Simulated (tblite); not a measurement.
# doublet [C2H4F2]+: levels of theory compared

Aim: a comparison of 3 runs (GFN1-xTB, GFN2-xTB, IPEA1-xTB) of doublet [C2H4F2]+. 

The results are computed with tblite 0.8.0.

### 1 The structure to begin with

[C2H4F2]+ has 8 atoms, charge +1, and is taken as a doublet. As SMILES of the parent species, `FCCF`. The shape is that of a GFN2-xTB optimisation. This is one conformer, not always the lowest. That shape belongs to the parent species and isn't relaxed for this state.

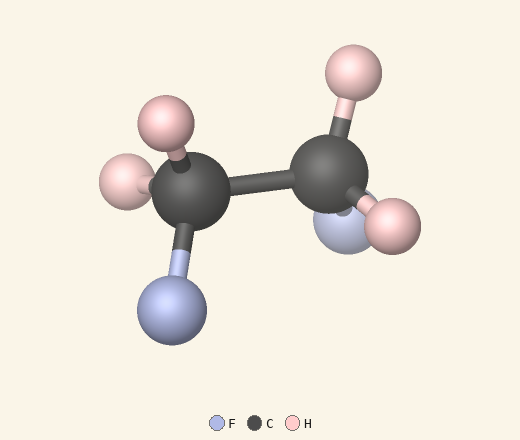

Viewed from a chosen angle; fluorine light blue, carbon dark grey, hydrogen pink.

### 2 Energy and gradient at GFN1-xTB (run 1)

The input, calc.py:

```python
import json
import numpy as np
from ase import Atoms
from tblite.ase import TBLite
from ase.units import Debye

molecule = Atoms(
    symbols=["F", "C", "C", "F", "H", "H", "H", "H"],
    positions=[
        [-1.221780, 0.783890, 0.996950],
        [-0.115990, 0.729930, 0.189560],
        [0.221720, -0.709370, -0.173280],
        [-0.499280, -1.120310, -1.263420],
        [-0.342810, 1.312140, -0.708750],
        [0.705410, 1.186380, 0.749850],
        [1.278350, -0.798260, -0.442710],
        [-0.025620, -1.384410, 0.651800],
    ],
)
start = molecule.get_positions()

molecule.calc = TBLite(
    method="GFN1-xTB",
    charge=1,
    multiplicity=2,
    accuracy=0.1,
    spin_polarization=1.0,
    verbosity=0,
)
print(f"E: {molecule.get_potential_energy():.6f} eV")
print(f"Dipole: {np.linalg.norm(molecule.get_dipole_moment()) / Debye:.4f} D")
print("Charges:", np.round(molecule.get_charges(), 4))
print("Forces (eV/angstrom):")
for a, F in zip(molecule, molecule.get_forces()):
    print(f"{a.symbol:<2} {F[0]:11.6f} {F[1]:11.6f} {F[2]:11.6f}")
json.dump(dict(energy=molecule.get_potential_energy(), forces=molecule.get_forces().tolist(), dipole=molecule.get_dipole_moment().tolist(), charges=molecule.get_charges().tolist(),
               symbols=molecule.get_chemical_symbols(), start=start.tolist(), final=molecule.positions.tolist()), open("results.json", "w"))
```

Launch:

```
$ python calc.py
```

Output:

```text
E: -436.445473 eV
Dipole: 1.9449 D
Charges: [-0.0873  0.2574  0.2574 -0.0873  0.1862  0.1438  0.1437  0.1862]
Forces (eV/angstrom):
F     1.134839   -0.159784   -1.001348
C    -1.262664    1.183766    1.699832
C    -0.180932   -1.464409   -1.917928
F     0.649529    0.506288    1.275954
H    -0.225293   -0.251163   -0.444769
H     0.168031   -0.186574    0.200385
H     0.138103    0.245692   -0.153759
H    -0.421615    0.126184    0.341633
```

Run time: 0.29 s. Hardware: 1 thread of Intel Xeon at 2.70GHz, shared host.

### 3 Energy and forces at GFN2-xTB (run 2)

The input, geom.xyz:

```xyz
8
start geometry
F     -1.221780     0.783890     0.996950
C     -0.115990     0.729930     0.189560
C      0.221720    -0.709370    -0.173280
F     -0.499280    -1.120310    -1.263420
H     -0.342810     1.312140    -0.708750
H      0.705410     1.186380     0.749850
H      1.278350    -0.798260    -0.442710
H     -0.025620    -1.384410     0.651800
```

The input, job.py:

```python
import json
import numpy as np
from tblite.interface import Calculator
from tblite.interface import symbols_to_numbers

symbols = list(map(str, np.loadtxt("geom.xyz", skiprows=2, usecols=0, dtype=str, ndmin=1)))
numbers = np.array(symbols_to_numbers(symbols))
positions = np.loadtxt("geom.xyz", skiprows=2, usecols=(1, 2, 3), ndmin=2) / 0.5291772

calculator = Calculator("GFN2-xTB", numbers, positions, charge=1, uhf=1)
calculator.set("accuracy", 0.1)
calculator.add("spin-polarization", 1.0)
res = calculator.singlepoint()

print(f"total energy: {res.get('energy'):.8f} Eh")
eps = np.atleast_2d(res.get("orbital-energies")) * 27.211386
occ = np.atleast_2d(res.get("orbital-occupations"))
filled = occ.sum(axis=0) if eps.shape[0] == 1 else occ[0]
homo = np.nonzero(filled > 0.5)[0].max()
print("  MO   occupation   energy/eV")
for i in range(max(0, homo - 4), min(eps.shape[1], homo + 5)):
    print(f"{i + 1:4d} {filled[i]:10.4f} {eps[0, i]:12.4f}")
mu = res.get("dipole") * 2.541746
print(f"Dipole moment: {np.linalg.norm(mu):.4f} D, components " + " ".join(f"{c:.4f}" for c in mu))
q = res.get("charges")
g = res.get("gradient")
print("atom     charge      dE/dx        dE/dy        dE/dz   (Eh/bohr)")
for i, s in enumerate(symbols):
    print(f"{s:<2}{i + 1:<3} {q[i]:9.4f} {g[i, 0]:12.7f} {g[i, 1]:12.7f} {g[i, 2]:12.7f}")
print(f"gradient norm {np.linalg.norm(g):.6f} Eh/bohr")
out = {k: np.asarray(res.get(k)).tolist() for k in ("energy", "gradient", "charges", "dipole", "orbital-energies", "orbital-occupations")}
out.update(symbols=symbols, positions=(positions * 0.529177210903).tolist())
json.dump(out, open("results.json", "w"))
```

Launch:

```
$ python job.py
```

Output:

```text
------------------------------------------------------------
  cycle        total energy    energy error   density error
------------------------------------------------------------
      1     -15.13272217202  -1.5228353E+01   1.2798761E-01
      2     -15.17607771840  -4.3355546E-02   6.7950339E-02
      3     -15.18027615757  -4.1984392E-03   4.1616335E-02
      4     -15.12938264251   5.0893515E-02   7.9334818E-02
      5     -15.18325166041  -5.3869018E-02   2.1117880E-02
      6     -15.17889174026   4.3599201E-03   2.4415284E-02
      7     -15.17511994798   3.7717923E-03   3.1407656E-02
      8     -15.18138790184  -6.2679539E-03   1.9039884E-02
      9     -15.18304231777  -1.6544159E-03   1.3696748E-02
     10     -15.18443529043  -1.3929727E-03   6.6929692E-03
     11     -15.18478095945  -3.4566902E-04   3.1235844E-03
     12     -15.18477831286   2.6465933E-06   2.9899511E-03
     13     -15.18483208555  -5.3772694E-05   1.7906782E-03
     14     -15.18485707672  -2.4991165E-05   7.7411302E-04
     15     -15.18486225515  -5.1784296E-06   2.4983795E-04
     16     -15.18486284828  -5.9313312E-07   1.6072826E-05
     17     -15.18486284676   1.5236044E-09   1.6478934E-05
     18     -15.18486284879  -2.0353923E-09   8.3023700E-06
     19     -15.18486284945  -6.5553607E-10   9.6775678E-07
------------------------------------------------------------

 total:                                   0.009 sec
total energy: -15.18486285 Eh
  MO   occupation   energy/eV
   9     1.0000     -22.1385
  10     1.0000     -21.2315
  11     1.0000     -20.0567
  12     1.0000     -20.0420
  13     1.0000     -20.0062
  14     0.0000      -6.6807
  15     0.0000      -6.5570
  16     0.0000      -5.1806
  17     0.0000      -3.3374
Dipole moment: 1.8528 D, components 1.7979 0.3508 0.2785
atom     charge      dE/dx        dE/dy        dE/dz   (Eh/bohr)
F 1     -0.0155   -0.0097504   -0.0015636    0.0099763
C 2      0.0928    0.0149194   -0.0026772   -0.0226214
C 3      0.0929    0.0055480    0.0066433    0.0256893
F 4     -0.0155   -0.0062470   -0.0015190   -0.0124227
H 5      0.2266    0.0026319   -0.0033472    0.0080858
H 6      0.1960   -0.0044553   -0.0029605   -0.0036923
H 7      0.1960   -0.0061019    0.0009145    0.0020713
H 8      0.2267    0.0034554    0.0045096   -0.0070864
gradient norm 0.046040 Eh/bohr
```

Run time: 0.25 s. Hardware: 1 thread of Intel Xeon at 2.70GHz, shared host.

### 4 Energy and gradient at IPEA1-xTB (run 3)

The input, input.xyz:

```xyz
8
start geometry
F     -1.221780     0.783890     0.996950
C     -0.115990     0.729930     0.189560
C      0.221720    -0.709370    -0.173280
F     -0.499280    -1.120310    -1.263420
H     -0.342810     1.312140    -0.708750
H      0.705410     1.186380     0.749850
H      1.278350    -0.798260    -0.442710
H     -0.025620    -1.384410     0.651800
```

The input, script.py:

```python
import json
import numpy as np
from tblite.interface import Calculator
from tblite.interface import symbols_to_numbers

symbols = list(map(str, np.loadtxt("input.xyz", skiprows=2, usecols=0, dtype=str, ndmin=1)))
numbers = np.array(symbols_to_numbers(symbols))
positions = np.loadtxt("input.xyz", skiprows=2, usecols=(1, 2, 3), ndmin=2) / 0.5291772

xtb = Calculator("IPEA1-xTB", numbers, positions, charge=1, uhf=1)
xtb.set("verbosity", 0)
xtb.set("accuracy", 0.1)
xtb.add("spin-polarization", 1.0)
sp = xtb.singlepoint()

print(f"E(total): {sp.get('energy') * 27.211386:.8f} eV")
eps = np.atleast_2d(sp.get("orbital-energies")) * 27.211386
occ = np.atleast_2d(sp.get("orbital-occupations"))
filled = occ.sum(axis=0) if eps.shape[0] == 1 else occ[0]
homo = np.nonzero(filled > 0.5)[0].max()
print(f"HOMO {eps[0, homo]:.4f} eV")
if homo + 1 < eps.shape[1]:
    print(f"LUMO {eps[0, homo + 1]:.4f} eV, gap {eps[0, homo + 1] - eps[0, homo]:.4f} eV")
mu = sp.get("dipole") * 2.541746
print(f"Dipole moment: {np.linalg.norm(mu):.4f} D, components " + " ".join(f"{c:.4f}" for c in mu))
q = sp.get("charges")
g = sp.get("gradient")
print("atom     charge      dE/dx        dE/dy        dE/dz   (Eh/bohr)")
for i, s in enumerate(symbols):
    print(f"{s:<2}{i + 1:<3} {q[i]:9.4f} {g[i, 0]:12.7f} {g[i, 1]:12.7f} {g[i, 2]:12.7f}")
print(f"gradient norm {np.linalg.norm(g):.6f} Eh/bohr")
out = {k: np.asarray(sp.get(k)).tolist() for k in ("energy", "gradient", "charges", "dipole", "orbital-energies", "orbital-occupations")}
out.update(symbols=symbols, positions=(positions * 0.529177210903).tolist())
json.dump(out, open("results.json", "w"))
```

Launch:

```
$ python script.py
```

Output:

```text
E(total): -470.96082500 eV
HOMO -19.7792 eV
LUMO -12.5358 eV, gap 7.2434 eV
Dipole moment: 2.3589 D, components 2.2889 0.4469 0.3543
atom     charge      dE/dx        dE/dy        dE/dz   (Eh/bohr)
F 1     -0.0142   -0.0251247    0.0039730    0.0237325
C 2      0.1546    0.0277786   -0.0268931   -0.0389452
C 3      0.1547    0.0032159    0.0329113    0.0436141
F 4     -0.0141   -0.0137675   -0.0115170   -0.0297231
H 5      0.1941    0.0021186    0.0099505    0.0058796
H 6      0.1654   -0.0019812    0.0071006   -0.0012650
H 7      0.1654    0.0004953   -0.0073680    0.0010548
H 8      0.1941    0.0072650   -0.0081572   -0.0043477
gradient norm 0.093867 Eh/bohr
```

Run time: 0.16 s. Hardware: 1 thread of Intel Xeon at 2.70GHz, shared host.

### 5 Overview of the runs

```
run      level  energy (Eh)  largest force (eV/Å)  wall time
  1   GFN1-xTB   -16.039075                 2.426     0.29 s
  2   GFN2-xTB   -15.184863                 1.400     0.25 s
  3  IPEA1-xTB   -17.307491                 2.822     0.16 s
```

### 6 Results

| quantity | value |
| --- | --- |
| run 3: total energy | -17.30749 Eh |
| run 3: HOMO energy (α spin) | -19.78 eV |
| run 3: LUMO energy (α spin) | -12.54 eV |
| run 3: largest force on an atom | 2.822 eV/Å |

All runs together took 0.7 s, the longest 0.29 s.
